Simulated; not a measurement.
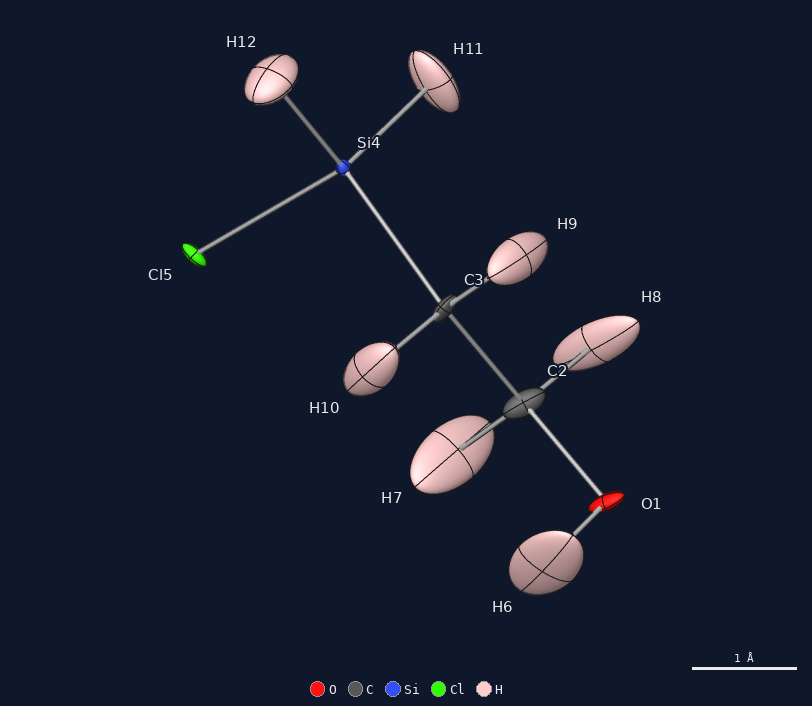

Displacement ellipsoids at the 50 % level, from the internal vibrations of the free molecule (harmonic, no overall translation or rotation; no half-axis is drawn under 0.075 Å). Vibrations computed with RKS PBE0-D4/def2-TZVP. Temperature: 200 K.

Give the displacement parameters, one line for each set of equivalent atoms.

```
atom  U_eq (Å²)   rms amplitudes (Å)
  O1     0.0078  0.043, 0.069, 0.130
  C2     0.0098  0.046, 0.077, 0.146
  C3     0.0060  0.045, 0.067, 0.108
 Si4     0.0022  0.029, 0.038, 0.065
 Cl5     0.0039  0.024, 0.036, 0.099
  H6     0.0596  0.079, 0.200, 0.364
  H7     0.0597  0.090, 0.189, 0.368
  H8     0.0544  0.085, 0.142, 0.369
  H9     0.0328  0.101, 0.136, 0.265
 H10     0.0358  0.105, 0.138, 0.279
 H11     0.0298  0.092, 0.153, 0.240
 H12     0.0260  0.101, 0.160, 0.206
```

Cost: the PBE0-D4/def2-TZVP vibrational analysis behind this (12 atoms in its input) took 3.6 min of wall time on 4 threads (processor not recorded). The program was a development build.
